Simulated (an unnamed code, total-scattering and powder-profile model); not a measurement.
## What does this PDF say?

The sample is crystalline Mn4Zn. Simulated PDF in the usual small-box form: Gaussian pair peaks weighted by bi bj/⟨b⟩² (atomic numbers for X-rays), the baseline −4πρ₀r, resolution damping and a Fourier cut at Qmax. Settings: X-ray weights (bi = Z), Uiso Zn 0.0108, Mn 0.0116 Å², Qmax 30 Å⁻¹, Qdamp 0.06 Å⁻¹, Qbroad 0 Å⁻¹, δ₂ 2 Å², r up to 10.0 Å.

r in Å, G in Å⁻²: 1.00 -1.2, 1.20 -1.4, 1.40 -1.6, 1.60 -1.8, 1.80 -2.1, 2.00 -2.2, 2.20 -0.5, 2.40 7.9, 2.60 6.6, 2.80 -1.6, 3.00 -3.4, 3.20 -3.0, 3.40 -0.8, 3.60 -0.4, 3.80 -3.2, 4.00 -2.3, 4.20 6.2, 4.40 6.0, 4.60 -2.1, 4.80 -1.5, 5.00 0.0, 5.20 -3.0, 5.40 0.8, 5.60 3.2, 5.80 -2.3, 6.00 -3.5, 6.20 -2.8, 6.40 2.3, 6.60 8.9, 6.80 0.4, 7.00 -4.4, 7.20 -3.4, 7.40 2.1, 7.60 1.3, 7.80 -0.8, 8.00 -1.1, 8.20 -1.3, 8.40 -1.8, 8.60 -0.5, 8.80 4.1, 9.00 7.3, 9.20 -2.2, 9.40 -4.5, 9.60 0.5, 9.80 -1.6, 10.00 -3.5

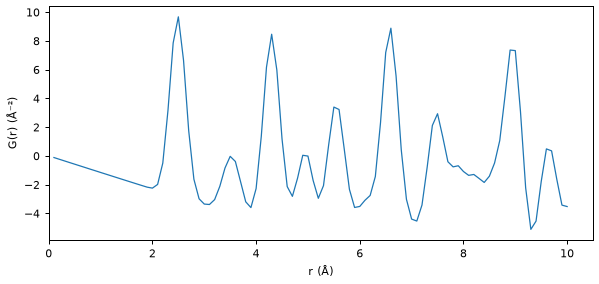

**Question.** Assign the peaks at low r and give the coordination.

| maximum (Å) | G (Å⁻²) | heaviest pairs near it |
| --- | --- | --- |
| 2.49 | 9.7 | Mn–Mn 2.354 to 2.519 Å, 10.5 per Mn on average; Zn–Zn 2.483 Å, 6 per Zn on average |
| 3.52 | 0.0 | Zn–Mn 3.610 Å, 6 per Zn on average; Mn–Mn 3.422 to 3.537 Å, 4.5 per Mn on average |
| 4.30 | 8.5 | Zn–Mn 4.306 to 4.382 Å, 18 per Zn on average; Mn–Mn 4.191 to 4.322 Å, 18 per Mn on average; Zn–Zn 4.301 Å, 6 per Zn on average |

Weights bi bj/⟨b⟩² an atom pair: Zn–Zn 1.33, Zn–Mn 1.11, Mn–Mn 0.92.

Further pairs under 3.3 Å, not among the heaviest above: Zn–Mn 2.620 Å, 6 per Zn.

Some elements scatter nearly alike (Zn and Mn), so their split among the neighbours comes from the model, not from G(r).

Below the shortest distance G follows −4πρ₀r with ρ₀ = 0.0919 Å⁻³, a slope of -1.154 Å⁻³. The cut at Qmax adds ripples of period 2π/Qmax = 0.21 Å.

The structure:

Space group R-3m (no. 166), a = 2.4833 Å, c = 30.5730 Å.

```csv
site,atom,x,y,z
3a,Zn,0,0,0
6c,Mn,2/3,1/3,0.7384
6c,Mn,0,0,0.7995
```

A made-up structure: cell and coordinates come from a PBEsol relaxation of a made-up starting structure.

Cost of the run (unnamed code, cell relaxation, PBEsol, spin-polarised, Mn4Zn, 5 atoms, k-mesh 12×12×12, cutoff 420 eV): 3.3 min of wall time on 4 threads of Arm Neoverse V2, shared host.

[Logs are printed without paths, hosts, clocks, repeated set-up lines and the standing remarks that a program may print on its own settings, such as how far it seeks lower states.]

[A formula made up here can match a known compound.]
